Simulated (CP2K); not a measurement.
# PBE/DZVP-MOLOPT-SR-GTH (core potential) run of CH7AlSi (SMILES [CH3][AlH][SiH3])

What is the vertical singlet–triplet gap of CH7AlSi at PBE/DZVP-MOLOPT-SR-GTH (core potential)? 

Program for the calculation: CP2K 2026.2.

1 further run of the same task is left out (set aside as unsound or not needed).

### Step 1. The molecule

The species is CH7AlSi (10 atoms), meant as a singlet with charge 0. SMILES: `[CH3][AlH][SiH3]`. Geometry: relaxed at PBE0-D4/def2-TZVP.

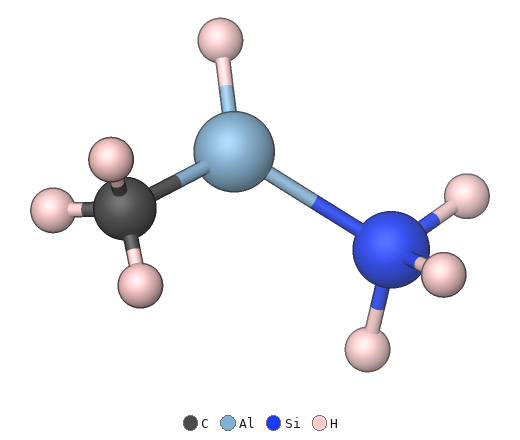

The structure, seen from a chosen angle (carbon dark grey, aluminium light blue, silicon blue, hydrogen pink).

### Step 2. A single-point energy at PBE/DZVP-MOLOPT-SR-GTH (core potential)

molecule.xyz reads:

```xyz
10

C     -1.428400     0.967200    -0.792400
Al     0.409100     0.309500    -0.720900
Si     1.161700    -1.107300     1.145400
H     -1.909200     0.659300    -1.727500
H     -2.050600     0.624100     0.036600
H     -1.438000     2.063000    -0.790400
H      1.416900     0.709200    -1.887700
H      0.334900    -2.347600     1.241000
H      1.000200    -0.395000     2.448500
H      2.586600    -1.533600     1.050400
```

job.inp reads:

```
&FORCE_EVAL
  METHOD QUICKSTEP
  &DFT
    BASIS_SET_FILE_NAME BASIS_MOLOPT
    POTENTIAL_FILE_NAME GTH_POTENTIALS
    &QS
      METHOD GPW
      EPS_DEFAULT 1.0E-10
    &END
    &MGRID
      CUTOFF 400
      REL_CUTOFF 50
      NGRIDS 4
    &END
    &POISSON
      PERIODIC NONE
      POISSON_SOLVER MULTIPOLE
    &END
    &SCF
      SCF_GUESS ATOMIC
      EPS_SCF 1.0E-06
      MAX_SCF 100
      ADDED_MOS 3
      &DIAGONALIZATION
        ALGORITHM STANDARD
      &END
      &MIXING
        METHOD BROYDEN_MIXING
        ALPHA 0.3
        NBUFFER 8
      &END
    &END
    &XC
      &XC_FUNCTIONAL PBE
      &END
    &END
    &PRINT
      &MOMENTS
        PERIODIC F
        REFERENCE COM
        MAX_MOMENT 1
      &END
      &MO ON
        ENERGIES T
        OCCUPATION_NUMBERS T
        NDIGITS 6
        &EACH
          QS_SCF 0
        &END
        ADD_LAST NUMERIC
      &END
      &HIRSHFELD OFF
      &END
    &END
  &END
  &SUBSYS
    &CELL
      ABC 11.6 11.4 11.3
      PERIODIC NONE
    &END
    &TOPOLOGY
      COORD_FILE_NAME molecule.xyz
      COORD_FILE_FORMAT XYZ
      &CENTER_COORDINATES
      &END
    &END
    &KIND C
      BASIS_SET DZVP-MOLOPT-SR-GTH-q4
      POTENTIAL GTH-PBE-q4
    &END
    &KIND Al
      BASIS_SET DZVP-MOLOPT-SR-GTH-q3
      POTENTIAL GTH-PBE-q3
    &END
    &KIND Si
      BASIS_SET DZVP-MOLOPT-SR-GTH-q4
      POTENTIAL GTH-PBE-q4
    &END
    &KIND H
      BASIS_SET DZVP-MOLOPT-SR-GTH-q1
      POTENTIAL GTH-PBE-q1
    &END
  &END
&END

&GLOBAL
  PROJECT job
  RUN_TYPE ENERGY
  PRINT_LEVEL MEDIUM
&END
```

On the command line:

```sh
$ OMP_NUM_THREADS=1 cp2k.psmp -i job.inp -o job.out
```

The program printed:

```text
CP2K| version string:                                       CP2K version 2026.2
[...]
 GLOBAL| Method name                                                        CP2K
[...]
 GLOBAL| Run type                                                         ENERGY
[...]
 DFT| Spin restricted Kohn-Sham (RKS) calculation                            RKS
 DFT| Multiplicity                                                             1
[...]
 DFT| Charge                                                                   0
[...]
 FUNCTIONAL| PBE:
 QS| Method:                                                                 GPW
[...]
 QS| Density cutoff [a.u.]:                                                200.0
[...]
 QS| Relative density cutoff [a.u.]:                                        25.0
[...]
                             - Atoms:                                         10
[...]
                             - Spherical basis functions:                     74
[...]
 Number of electrons:                                                         18
[...]
     1 NoMix/Diag. 0.30E+00    1.6     1.08436246       -14.7007656141 -1.47E+01
[...]
    18 Broy./Diag. 0.30E+00    2.0     0.00000079       -15.7620735581  8.23E-06
  *** SCF run converged in    18 steps ***
[...]
  Overlap energy of the core charge distribution:               0.00000085809453
  Self energy of the core charge distribution:                -39.10821390246954
  Core Hamiltonian energy:                                     10.96369975315969
  Hartree energy:                                              18.53566944330221
  Exchange-correlation energy:                                 -6.15322971021788
  Total energy:                                               -15.76207355813099
[...]
                     Mulliken Population Analysis
 #  Atom  Element  Kind  Atomic population                           Net charge
       1     C        1          4.429190                             -0.429190
       2     Al       2          2.647793                              0.352207
       3     Si       3          4.382372                             -0.382372
       4     H        4          0.929811                              0.070189
       5     H        4          0.929149                              0.070851
       6     H        4          0.929873                              0.070127
       7     H        4          0.935191                              0.064809
       8     H        4          0.938580                              0.061420
       9     H        4          0.938602                              0.061398
      10     H        4          0.939441                              0.060559
 # Total charge                             18.000000                  0.000000
[...]
  Dipole moment [Debye]
    X= -0.6546118E+00 Y=  0.5337529E+00 Z= -0.5157063E+00  Total=      0.9896271
 ENERGY| Total FORCE_EVAL ( QS ) energy [hartree]            -15.762073558130986
[...]
```

It took 37 s on 1 thread of Arm Neoverse V2, shared host; peak memory 2 GiB.

### Step 3. The triplet

job.inp reads:

```
&GLOBAL
    PROJECT job
    RUN_TYPE ENERGY
    PRINT_LEVEL MEDIUM
&END GLOBAL

&FORCE_EVAL
    METHOD Quickstep
    &DFT
        BASIS_SET_FILE_NAME BASIS_MOLOPT
        POTENTIAL_FILE_NAME GTH_POTENTIALS
        MULTIPLICITY 3
        LSD T
        &QS
            METHOD GPW
            EPS_DEFAULT 1.0E-10
        &END QS
        ! real-space grids
        &MGRID
            CUTOFF 400
            REL_CUTOFF 50
            NGRIDS 4
        &END MGRID
        &POISSON
            PERIODIC NONE
            POISSON_SOLVER MULTIPOLE
        &END POISSON
        ! self-consistent field
        &SCF
            SCF_GUESS ATOMIC
            EPS_SCF 1.0E-06
            MAX_SCF 30
            &OT
                MINIMIZER DIIS
                PRECONDITIONER FULL_SINGLE_INVERSE
            &END OT
            &OUTER_SCF
                EPS_SCF 1.0E-06
                MAX_SCF 8
            &END OUTER_SCF
        &END SCF
        ! functional
        &XC
            &XC_FUNCTIONAL PBE
            &END XC_FUNCTIONAL
        &END XC
        ! extra output
        &PRINT
            &MOMENTS
                PERIODIC F
                REFERENCE COM
                MAX_MOMENT 1
            &END MOMENTS
            &MO_CUBES
                NLUMO 3
                NHOMO -1
                WRITE_CUBE F
            &END MO_CUBES
            &HIRSHFELD OFF
            &END HIRSHFELD
        &END PRINT
    &END DFT
    &SUBSYS
        &CELL
            ABC 11.6 11.4 11.3
            PERIODIC NONE
        &END CELL
        &COORD
            C     -1.428400     0.967200    -0.792400
            Al     0.409100     0.309500    -0.720900
            Si     1.161700    -1.107300     1.145400
            H     -1.909200     0.659300    -1.727500
            H     -2.050600     0.624100     0.036600
            H     -1.438000     2.063000    -0.790400
            H      1.416900     0.709200    -1.887700
            H      0.334900    -2.347600     1.241000
            H      1.000200    -0.395000     2.448500
            H      2.586600    -1.533600     1.050400
        &END COORD
        &TOPOLOGY
            &CENTER_COORDINATES
            &END CENTER_COORDINATES
        &END TOPOLOGY
        &KIND C
            BASIS_SET DZVP-MOLOPT-SR-GTH-q4
            POTENTIAL GTH-PBE-q4
        &END KIND
        &KIND Al
            BASIS_SET DZVP-MOLOPT-SR-GTH-q3
            POTENTIAL GTH-PBE-q3
        &END KIND
        &KIND Si
            BASIS_SET DZVP-MOLOPT-SR-GTH-q4
            POTENTIAL GTH-PBE-q4
        &END KIND
        &KIND H
            BASIS_SET DZVP-MOLOPT-SR-GTH-q1
            POTENTIAL GTH-PBE-q1
        &END KIND
    &END SUBSYS
&END FORCE_EVAL
```

On the command line:

```sh
$ OMP_NUM_THREADS=1 cp2k.psmp job.inp > job.out
```

The program printed, shortened:

```text
CP2K| version string:                                       CP2K version 2026.2
[...]
 GLOBAL| Method name                                                        CP2K
[...]
 GLOBAL| Run type                                                         ENERGY
[...]
 DFT| Spin unrestricted (spin-polarized) Kohn-Sham calculation               UKS
 DFT| Multiplicity                                                             3
[...]
 DFT| Charge                                                                   0
[...]
 FUNCTIONAL| PBE:
 QS| Method:                                                                 GPW
[...]
 QS| Density cutoff [a.u.]:                                                200.0
[...]
 QS| Relative density cutoff [a.u.]:                                        25.0
[...]
                             - Atoms:                                         10
[...]
                             - Spherical basis functions:                     74
[...]
 Number of electrons:                                                         10
[...]
     1 OT DIIS     0.80E-01    2.6     0.08614829       -13.3221098713 -1.33E+01
[...]
    13 OT DIIS     0.80E-01    3.0     0.00000090       -15.6348613705 -9.36E-10
  *** SCF run converged in    13 steps ***
[...]
  Overlap energy of the core charge distribution:               0.00000085809453
  Self energy of the core charge distribution:                -39.10821390246954
  Core Hamiltonian energy:                                     10.96696135911003
  Hartree energy:                                              18.61526028994820
  Exchange-correlation energy:                                 -6.10886997514170
  Total energy:                                               -15.63486137045847
[...]
                     Mulliken Population Analysis
 #  Atom  Element  Kind  Atomic population (alpha,beta) Net charge  Spin moment
       1     C        1         2.242788     2.142230    -0.385018     0.100558
       2     Al       2         1.984713     0.953251     0.062036     1.031461
       3     Si       3         2.425994     1.771557    -0.197551     0.654437
       4     H        4         0.468822     0.453586     0.077592     0.015236
[...]
  Dipole moment [Debye]
    X= -0.4158124E+00 Y= -0.6459659E+00 Z=  0.1262404E+01  Total=      1.4777808
[...]
 HOMO - LUMO gap [eV] :    0.571168
 ENERGY| Total FORCE_EVAL ( QS ) energy [hartree]            -15.634861370458474
[...]
```

Run time: 2.2 min. Hardware: 1 thread of Arm Neoverse V2, shared host; peak memory 1.4 GiB.

### Step 4. Results

Level: PBE/DZVP-MOLOPT-SR-GTH (core potential).

```
                                        quantity         value
                           singlet: total energy  -15.76207 Eh
                          singlet: dipole moment        0.99 D
                            singlet: HOMO energy      -6.14 eV
                            singlet: LUMO energy      -2.31 eV
                          singlet: HOMO–LUMO gap       3.83 eV
                           triplet: total energy  -15.63486 Eh
                          triplet: dipole moment        1.48 D
     triplet: HOMO energy (highest over α and β)      -2.99 eV
                                   triplet: ⟨S²⟩         2.004
vertical energy of the triplet above the singlet      3.462 eV
```

In words: At this shape the triplet lies 3.46 eV (334 kJ/mol) above the singlet.
